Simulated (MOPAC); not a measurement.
Geometry relaxation of Si2H3F3 (charge +1) (part 1 of 2)

The run: geometry relaxation of Si2H3F3, charge +1, multiplicity 2. Method and program: PM7, unrestricted, dispersion built in (MOPAC 23.2.5).

The geometry was optimised with PM7.

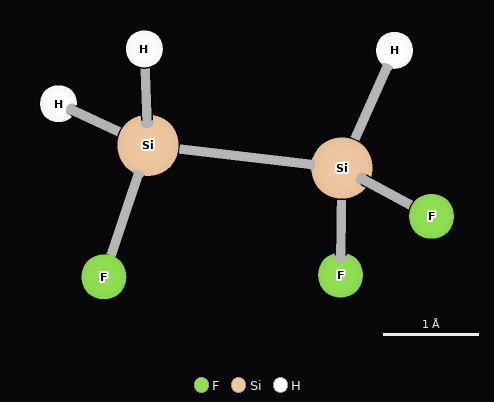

Fig. 1: The input geometry (ball-and-stick view, seen at a tilt).

Input file (job.mop)
```
PM7 CYCLES=300 DISP GNORM=0.05 UHF DOUBLET CHARGE=1 AUX(PRECISION=9) THREADS=1
F3H3Si2 charge 1

F     -1.707637 +1    -0.087916 +1     1.342695 +1
Si    -0.232570 +1     0.359795 +1     1.041794 +1
Si     0.293352 +1    -0.321445 +1    -0.992582 +1
F      0.121520 +1    -1.878577 +1    -1.066407 +1
F     -0.733421 +1     0.283540 +1    -2.012018 +1
H     -0.129236 +1     1.823343 +1     1.160179 +1
H      0.671553 +1    -0.217287 +1     2.049904 +1
H      1.663874 +1     0.042386 +1    -1.399859 +1
```

Machine: 1 thread of Intel Xeon @ 2.90GHz (Ice Lake), 64 GiB of memory available, shared host.

Launched with:
```bash
mopac job.mop
```

The program's output
```
MOPAC v23.2.5
PM7 CALCULATION RESULTS

 *  PM7        - The PM7 Hamiltonian to be used
 *  DOUBLET    - SPIN STATE DEFINED AS A DOUBLET
 *  UHF        - UNRESTRICTED HARTREE-FOCK CALCULATION
 *
 *
 *
 *                 CHARGE ON SYSTEM = +1
 *
 *
 *
 *  THREADS=1  - MULTI-THREADING NOT USED
 *  CYCLES=    - DO A MAXIMUM OF 300 STEPS
 *  GNORM      - EXIT WHEN GRADIENT NORM DROPS BELOW 0.050
 *  AUX        - OUTPUT AUXILIARY INFORMATION
 *  DISP       - PRINT DISPERSION AND HYDROGEN BOND ENERGIES
PM7 CYCLES=300 DISP GNORM=0.05 UHF DOUBLET CHARGE=1 AUX(PRECISION=9) THREADS=1
 F3H3Si2 charge 1

   ATOM   CHEMICAL          X               Y               Z
  NUMBER   SYMBOL      (ANGSTROMS)     (ANGSTROMS)     (ANGSTROMS)

     1       F         -1.70763700  *  -0.08791600  *   1.34269500  *
     2      Si         -0.23257000  *   0.35979500  *   1.04179400  *
     3      Si          0.29335200  *  -0.32144500  *  -0.99258200  *
     4       F          0.12152000  *  -1.87857700  *  -1.06640700  *
     5       F         -0.73342100  *   0.28354000  *  -2.01201800  *
     6       H         -0.12923600  *   1.82334300  *   1.16017900  *
     7       H          0.67155300  *  -0.21728700  *   2.04990400  *
     8       H          1.66387400  *   0.04238600  *  -1.39985900  *

          CARTESIAN COORDINATES

    NO.       ATOM           X           Y           Z

     1         F         -1.7076     -0.0879      1.3427
     2        Si         -0.2326      0.3598      1.0418
     3        Si          0.2934     -0.3214     -0.9926
     4         F          0.1215     -1.8786     -1.0664
     5         F         -0.7334      0.2835     -2.0120
     6         H         -0.1292      1.8233      1.1602
     7         H          0.6716     -0.2173      2.0499
     8         H          1.6639      0.0424     -1.3999

           Empirical Formula: H3 F3 Si2  =     8 atoms

      MOLECULAR POINT GROUP   :   Cs

 DOUBLET STATE CALCULATION

          UHF CALCULATION, NO. OF ALPHA ELECTRONS =   16
                           NO. OF BETA  ELECTRONS =   15

          Geometry optimization using EF

          DIAGONAL MATRIX USED AS START HESSIAN
```

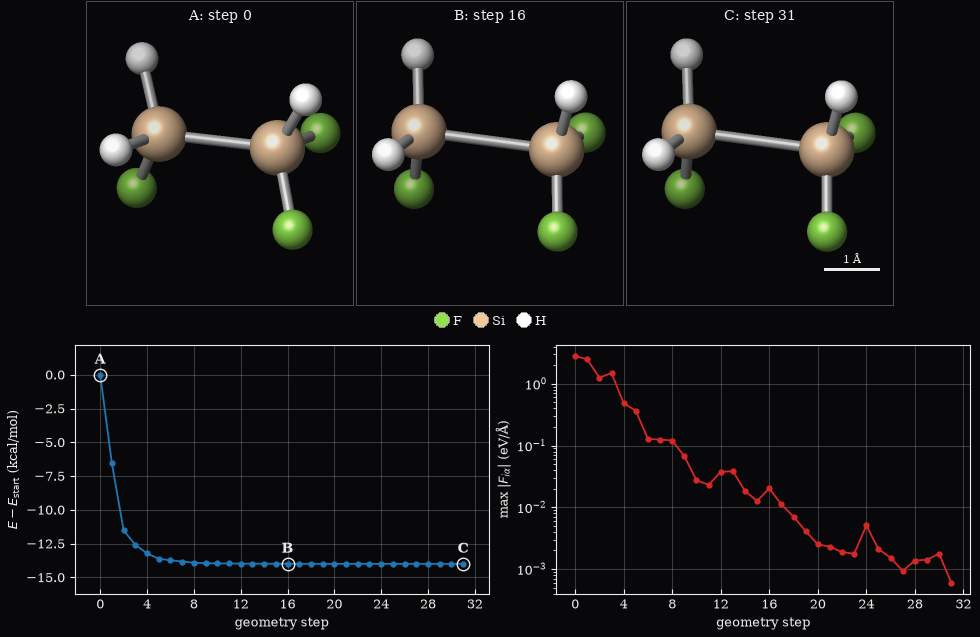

Fig. 2: Frames of the relaxation (ball-and-stick view, seen at a tilt) above the curves, on which the letters mark them (steps are counted from 0).

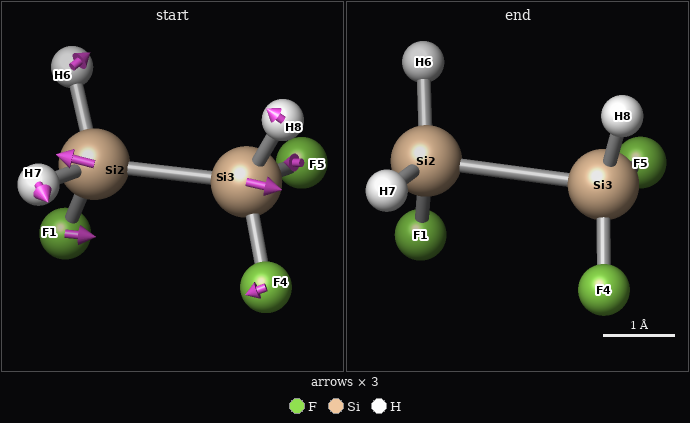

Fig. 3: Before (left) and after (right) the relaxation, at one scale (ball-and-stick view, seen at a tilt). The pink arrows give the displacements, magnified 3 times. Over 31 geometry steps the energy falls by 14.0 kcal/mol. The largest force component goes from 2.8 to 0.0006 eV/Å. The atom that moves furthest after the best rigid fit is Si2 (0.19 Å). By element the largest moves are Si 0.19 Å, F 0.15 Å, H 0.13 Å. Among the contacts that change: Si2–Si3 2.209 → 2.569 Å, F1–Si2 1.571 → 1.540 Å, Si3–H8 1.475 → 1.480 Å. Among the angles that change: H6–Si2–H7 107.0° → 121.9°, F1–Si2–Si3 108.2° → 94.4°, Si2–Si3–H8 113.5° → 101.8°. (Atoms are counted from 1 in the order of the input.)

```
 CYCLE:     1 TIME:   0.008 TIME LEFT:  2.00D  GRAD.:   112.292 HEAT: -19.72700
 CYCLE:     2 TIME:   0.008 TIME LEFT:  2.00D  GRAD.:   119.400 HEAT: -26.28111
 CYCLE:     3 TIME:   0.004 TIME LEFT:  2.00D  GRAD.:    69.402 HEAT: -31.24824
 CYCLE:     4 TIME:   0.008 TIME LEFT:  2.00D  GRAD.:    51.964 HEAT: -32.31260
 CYCLE:     5 TIME:   0.008 TIME LEFT:  2.00D  GRAD.:    27.296 HEAT: -32.95087
 CYCLE:     6 TIME:   0.004 TIME LEFT:  2.00D  GRAD.:    12.492 HEAT: -33.34689
 CYCLE:     7 TIME:   0.004 TIME LEFT:  2.00D  GRAD.:     6.549 HEAT: -33.46085
 CYCLE:     8 TIME:   0.004 TIME LEFT:  2.00D  GRAD.:     5.507 HEAT: -33.55372
 CYCLE:     9 TIME:   0.004 TIME LEFT:  2.00D  GRAD.:     5.292 HEAT: -33.64347
 CYCLE:    10 TIME:   0.004 TIME LEFT:  2.00D  GRAD.:     3.174 HEAT: -33.67739
 CYCLE:    11 TIME:   0.004 TIME LEFT:  2.00D  GRAD.:     1.651 HEAT: -33.69406
 CYCLE:    12 TIME:   0.008 TIME LEFT:  2.00D  GRAD.:     1.453 HEAT: -33.69881
 CYCLE:    13 TIME:   0.004 TIME LEFT:  2.00D  GRAD.:     2.065 HEAT: -33.70684
 CYCLE:    14 TIME:   0.004 TIME LEFT:  2.00D  GRAD.:     1.921 HEAT: -33.71217
 CYCLE:    15 TIME:   0.004 TIME LEFT:  2.00D  GRAD.:     0.995 HEAT: -33.71796
 CYCLE:    16 TIME:   0.004 TIME LEFT:  2.00D  GRAD.:     0.735 HEAT: -33.71936
 CYCLE:    17 TIME:   0.004 TIME LEFT:  2.00D  GRAD.:     0.925 HEAT: -33.72080
 CYCLE:    18 TIME:   0.008 TIME LEFT:  2.00D  GRAD.:     0.571 HEAT: -33.72239
 CYCLE:    19 TIME:   0.004 TIME LEFT:  2.00D  GRAD.:     0.398 HEAT: -33.72337
 CYCLE:    20 TIME:   0.004 TIME LEFT:  2.00D  GRAD.:     0.231 HEAT: -33.72381
 CYCLE:    21 TIME:   0.004 TIME LEFT:  2.00D  GRAD.:     0.156 HEAT: -33.72400
 CYCLE:    22 TIME:   0.004 TIME LEFT:  2.00D  GRAD.:     0.115 HEAT: -33.72405
 CYCLE:    23 TIME:   0.004 TIME LEFT:  2.00D  GRAD.:     0.096 HEAT: -33.72407
 CYCLE:    24 TIME:   0.004 TIME LEFT:  2.00D  GRAD.:     0.089 HEAT: -33.72409
 CYCLE:    25 TIME:   0.008 TIME LEFT:  2.00D  GRAD.:     0.241 HEAT: -33.72391
 CYCLE:    26 TIME:   0.004 TIME LEFT:  2.00D  GRAD.:     0.073 HEAT: -33.72415
 CYCLE:    27 TIME:   0.008 TIME LEFT:  2.00D  GRAD.:     0.059 HEAT: -33.72416
 CYCLE:    28 TIME:   0.004 TIME LEFT:  2.00D  GRAD.:     0.057 HEAT: -33.72418
 CYCLE:    29 TIME:   0.008 TIME LEFT:  2.00D  GRAD.:     0.068 HEAT: -33.72418
 CYCLE:    30 TIME:   0.004 TIME LEFT:  2.00D  GRAD.:     0.064 HEAT: -33.72419
 CYCLE:    31 TIME:   0.004 TIME LEFT:  2.00D  GRAD.:     0.071 HEAT: -33.72421
 CYCLE:    32 TIME:   0.004 TIME LEFT:  2.00D  GRAD.:     0.031 HEAT: -33.72422

     GRADIENT =  0.03095 IS LESS THAN CUTOFF =  0.05000

 -------------------------------------------------------------------------------
 PM7 CYCLES=300 DISP GNORM=0.05 UHF DOUBLET CHARGE=1 AUX(PRECISION=9) THREADS=1
 F3H3Si2 charge 1

     GEOMETRY OPTIMISED USING EIGENVECTOR FOLLOWING (EF).
     SCF FIELD WAS ACHIEVED

                              PM7 CALCULATION

          FINAL HEAT OF FORMATION =        -33.72422 KCAL/MOL =    -141.10213 KJ/MOL

          TOTAL ENERGY            =     -37712.32185 KCAL/MOL = ELECTRONIC ENERGY + CORE-CORE REPULSION
          ENERGY OF ATOMS         =      37678.86905 KCAL/MOL
                              SUM =        -33.45280 KCAL/MOL
          DISPERSION ENERGY       =         -0.27141 KCAL/MOL
                              SUM =        -33.72422 KCAL/MOL = FINAL HEAT OF FORMATION

          TOTAL ENERGY            =      -1635.36106 EV
          ELECTRONIC ENERGY       =      -3762.88575 EV
          CORE-CORE REPULSION     =       2127.52469 EV
          COSMO AREA              =        130.86 SQUARE ANGSTROMS
          COSMO VOLUME            =        126.02 CUBIC ANGSTROMS

          GRADIENT NORM           =          0.03095          =       0.01094 PER ATOM
          IONIZATION POTENTIAL    =         16.367075 EV
          ALPHA SOMO LUMO (EV)    =        -16.367 -7.633
          BETA  SOMO LUMO (EV)    =        -19.029 -9.683
          NO. OF ALPHA ELECTRONS  =         16
          NO. OF BETA  ELECTRONS  =         15
          MOLECULAR WEIGHT        =        116.1899         POINT GROUP:  Cs

          MOLECULAR DIMENSIONS (Angstroms)

            Atom       Atom       Distance
            H     6    F     4     4.30181
            F     5    H     7     4.12387
            H     8    F     1     3.96368

          SCF CALCULATIONS        =         34

          WALL-CLOCK TIME         =      0.168 SECONDS
          COMPUTATION TIME        =      0.138 SECONDS

   ATOM   CHEMICAL          X               Y               Z
  NUMBER   SYMBOL      (ANGSTROMS)     (ANGSTROMS)     (ANGSTROMS)

     1       F         -1.67354101  *  -0.13545526  *   1.19120110  *
     2      Si         -0.24136952  *   0.42907186  *   1.21260282  *
     3      Si          0.32379984  *  -0.38153059  *  -1.15858752  *
     4       F          0.09509910  *  -1.88905457  *  -0.97752301  *
     5       F         -0.78787247  *   0.32834616  *  -1.94463580  *
     6       H         -0.14118461  *   1.89234613  *   1.05982206  *
     7       H          0.72301516  *  -0.33680477  *   2.02395408  *
     8       H          1.71316834  *   0.10173751  *  -1.31962701  *

                             CARTESIAN COORDINATES

   1    F       -1.673541008    -0.135455263     1.191201103
   2   Si       -0.241369518     0.429071865     1.212602818
   3   Si        0.323799836    -0.381530594    -1.158587515
   4    F        0.095099103    -1.889054567    -0.977523011
   5    F       -0.787872465     0.328346164    -1.944635802
   6    H       -0.141184614     1.892346135     1.059822056
   7    H        0.723015164    -0.336804775     2.023954082
   8    H        1.713168341     0.101737506    -1.319627015

           Empirical Formula: H3 F3 Si2  =     8 atoms

      MOLECULAR POINT GROUP   :   Cs

          ALPHA EIGENVALUES
 -47.26270 -47.15687 -47.03461 -25.86690 -22.80777 -22.51808 -22.26093 -22.23804
 -22.01769 -21.55795 -21.44610 -21.02452 -20.73772 -20.03485 -19.07904 -16.36708
  -7.63297  -5.24028  -5.15104  -4.32883  -3.43860  -2.10873  -0.45831  13.73296
  13.90356  14.91773  15.79542  15.89587  16.77297  17.06835  17.15255  17.44894
  17.71527

           BETA EIGENVALUES
 -47.14151 -47.03089 -46.90614 -25.31700 -22.84596 -22.41478 -22.29458 -22.07842
 -22.05340 -21.44241 -21.25865 -20.99885 -20.81649 -19.93189 -19.02868  -9.68306
  -6.58181  -5.18805  -5.07214  -4.16582  -3.34010  -1.92382  -0.31836  13.89956
  14.11161  15.12013  15.80662  15.94892  16.89786  17.14538  17.22922  17.47312
  17.74759

              NET ATOMIC CHARGES AND DIPOLE CONTRIBUTIONS

  ATOM NO.   TYPE          CHARGE      No. of ELECS.   s-Pop       p-Pop       d-Pop
    1          F          -0.246103        7.2461     1.91774     5.32837
    2         Si           0.525232        3.4748     1.00651     2.29190     0.17636
    3         Si           0.634009        3.3660     0.90655     2.19115     0.26829
    4          F          -0.208956        7.2090     1.91707     5.29188
    5          F          -0.208819        7.2088     1.91707     5.29175
    6          H           0.152860        0.8471     0.84714
    7          H           0.152995        0.8470     0.84701
    8          H           0.198782        0.8012     0.80122
 DIPOLE           X         Y         Z       TOTAL
 POINT-CHG.     6.781     4.094     3.283     8.574
 HYBRID        -2.271    -1.202    -0.706     2.665
 SUM            4.509     2.893     2.577     5.945

          ATOMIC ORBITAL ELECTRON POPULATIONS

     Atom    s        px        py        pz      x^2-y^2     xz        z^2       yz        xy
    1  F   1.91774   1.56280   1.87585   1.88971
    2 Si   1.00651   0.65373   1.03011   0.60806   0.05191   0.04434   0.02328   0.01286   0.04398
    3 Si   0.90655   0.89959   0.63141   0.66015   0.07002   0.02903   0.04735   0.05576   0.06614
    4  F   1.91707   1.90876   1.49765   1.88548
    5  F   1.91707   1.68913   1.82806   1.77455
    6  H   0.84714
    7  H   0.84701
    8  H   0.80122

                    (SZ)    =    0.500000
                    (S**2)  =    0.753784

          ATOMIC ORBITAL SPIN POPULATIONS

    Atom   Total    s     px     py     pz   x^2-y^2  xz     z^2    yz     xy
         Atomic
    1  F  0.0465  0.001  0.011 -0.000  0.035
    2 Si  0.3371  0.000 -0.002  0.037  0.294  0.000  0.004  0.003  0.000  0.000
    3 Si  0.4484  0.024  0.062  0.020  0.333  0.001  0.000  0.005  0.003 -0.000
    4  F  0.0469  0.001  0.003  0.011  0.032
    5  F  0.0469  0.001 -0.003 -0.002  0.051
    6  H  0.0202  0.020
    7  H  0.0204  0.020
    8  H  0.0336  0.034

 *                    *
 * JOB ENDED NORMALLY *
 *                    *

 TOTAL JOB TIME:             0.17 SECONDS

 == MOPAC DONE ==
```

Trajectory as extended XYZ (Å, eV, eV/Å), 32 frames, from step=0 to step=31
```
8
Properties=species:S:1:pos:R:3:forces:R:3 step=0 energy=-0.85544
F    -1.7076   -0.0879    1.3427    0.9435   0.0966  -0.6268
Si   -0.2326    0.3598    1.0418   -1.6225   0.3308   2.2152
Si    0.2934   -0.3214   -0.9926   -0.7793  -1.5474  -2.8336
F     0.1215   -1.8786   -1.0664   -0.0379   0.9510   0.4760
F    -0.7334    0.2835   -2.0120    0.4063  -0.1740   0.9679
H    -0.1292    1.8233    1.1602    0.0530   0.4471  -0.4659
H     0.6716   -0.2173    2.0499    0.4211  -0.4900  -0.0577
H     1.6639    0.0424   -1.3999    0.6159   0.3859   0.3251
8
Properties=species:S:1:pos:R:3:forces:R:3 step=1 energy=-1.13966
F    -1.6894   -0.0825    1.3054   -1.1584  -0.5469  -0.0943
Si   -0.2605    0.3752    1.1488    0.5492   0.9339   0.2186
Si    0.2857   -0.3645   -1.1276    2.4505  -0.0507   1.1587
F     0.1279   -1.8479   -1.0375   -0.3396  -1.8134   0.3010
F    -0.7196    0.2778   -1.9678   -2.4845   1.5515  -1.8071
H    -0.1284    1.8378    1.1365    0.0387   0.2774  -0.3177
H     0.6792   -0.2302    2.0481    0.5990  -0.6085   0.3320
H     1.6763    0.0549   -1.3821    0.3450   0.2567   0.2088
8
Properties=species:S:1:pos:R:3:forces:R:3 step=2 energy=-1.35505
F    -1.6899   -0.1069    1.2989   -0.5885  -0.2945  -0.0388
Si   -0.2600    0.4098    1.2540   -0.0066   0.5525  -0.4674
Si    0.3184   -0.3907   -1.1666   -1.0709   1.2581  -1.0819
F     0.1239   -1.8861   -1.0137   -0.2367  -0.7219   0.1480
F    -0.7627    0.3289   -2.0648    0.9185  -0.7086   0.9993
H    -0.1260    1.8552    1.0936   -0.0034   0.3033  -0.1385
H     0.6966   -0.2602    2.0673    0.6226  -0.5809   0.4912
H     1.6881    0.0732   -1.3616    0.3648   0.1921   0.0881
8
Properties=species:S:1:pos:R:3:forces:R:3 step=3 energy=-1.40121
F    -1.7021   -0.1171    1.2973    0.2956   0.0751  -0.0941
Si   -0.2545    0.4222    1.2473   -0.3992  -0.2623   0.0032
Si    0.3169   -0.3651   -1.1891   -0.3883  -1.4917   0.1271
F     0.1179   -1.9180   -1.0059    0.0558   1.3933  -0.1008
F    -0.7541    0.3268   -2.0415   -0.0680  -0.0388   0.0989
H    -0.1244    1.8629    1.0877   -0.0135   0.3573  -0.1375
H     0.7081   -0.2810    2.0911    0.1544  -0.2121   0.0587
H     1.6959    0.0775   -1.3535    0.3631   0.1792   0.0446
8
Properties=species:S:1:pos:R:3:forces:R:3 step=4 energy=-1.42888
F    -1.7019   -0.1219    1.2962    0.3440   0.1262  -0.1293
Si   -0.2559    0.4254    1.2281    0.0322  -0.4129   0.4521
Si    0.3120   -0.3898   -1.1840    0.2697   0.4846  -0.0221
F     0.1186   -1.8902   -1.0111   -0.1703  -0.4637   0.0774
F    -0.7519    0.3280   -2.0222   -0.1323  -0.0197   0.0378
H    -0.1238    1.8794    1.0730   -0.0411   0.0956  -0.1107
H     0.7173   -0.2987    2.1159   -0.2910   0.1619  -0.3927
H     1.7058    0.0876   -1.3465   -0.0112   0.0280   0.0874
8
Properties=species:S:1:pos:R:3:forces:R:3 step=5 energy=-1.44606
F    -1.6950   -0.1161    1.2843   -0.1088  -0.0770  -0.0462
Si   -0.2572    0.4172    1.2475    0.1480   0.3662  -0.0902
Si    0.3145   -0.3835   -1.1868    0.1135   0.0619  -0.0108
F     0.1169   -1.8946   -1.0068   -0.1024  -0.0183   0.0315
F    -0.7576    0.3253   -2.0259   -0.0555  -0.0474   0.0817
H    -0.1250    1.8865    1.0580   -0.0513  -0.2098  -0.0300
H     0.7137   -0.2939    2.0878    0.0468  -0.1140  -0.0022
H     1.7066    0.0910   -1.3415    0.0097   0.0382   0.0662
8
Properties=species:S:1:pos:R:3:forces:R:3 step=6 energy=-1.45100
F    -1.6957   -0.1206    1.2775    0.1282   0.0311  -0.0473
Si   -0.2547    0.4251    1.2495   -0.1130   0.0052  -0.0825
Si    0.3176   -0.3841   -1.1876    0.0476  -0.0198   0.0157
F     0.1134   -1.8961   -1.0076   -0.0752   0.0476   0.0210
F    -0.7604    0.3249   -2.0187   -0.0433  -0.0380   0.0705
H    -0.1260    1.8789    1.0529   -0.0359   0.0313  -0.0394
H     0.7141   -0.2992    2.0804    0.0530  -0.0982   0.0151
H     1.7074    0.0929   -1.3332    0.0387   0.0407   0.0469
```
